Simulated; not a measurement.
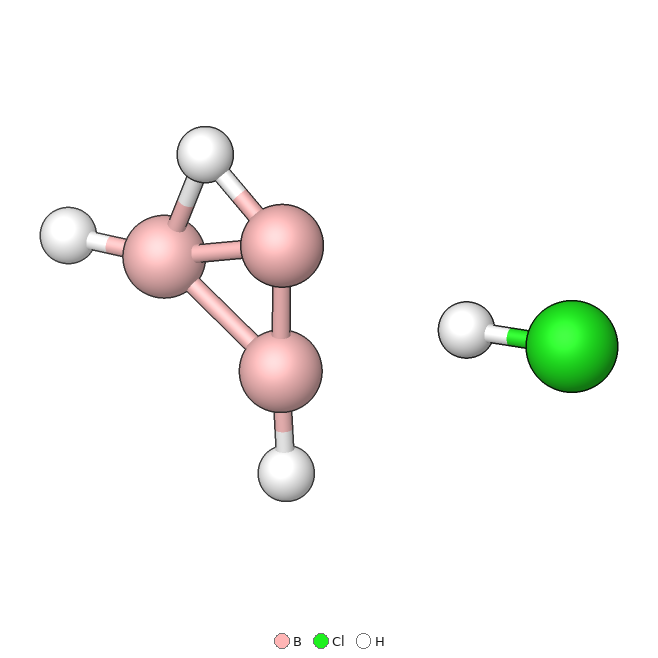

Computed geometry: PBE0-D4/def2-TZVP optimisation. No frequency run is at hand to confirm it as a minimum. Properties computed with RKS PBE0-D4/def2-TZVPP.

Predict the main results.

The species is B3ClH4.
- HOMO energy (Kohn–Sham orbital): −8.03 eV
- LUMO energy (Kohn–Sham orbital): −3.18 eV
- HOMO–LUMO gap: 4.85 eV
- dispersion correction: −9.6 kJ/mol

Run time: the PBE0-D4/def2-TZVPP run behind this (8 atoms in its input) needed 3.9 s of wall time on 2 threads of Arm Neoverse V1. The host was shared, and the program was a development build.
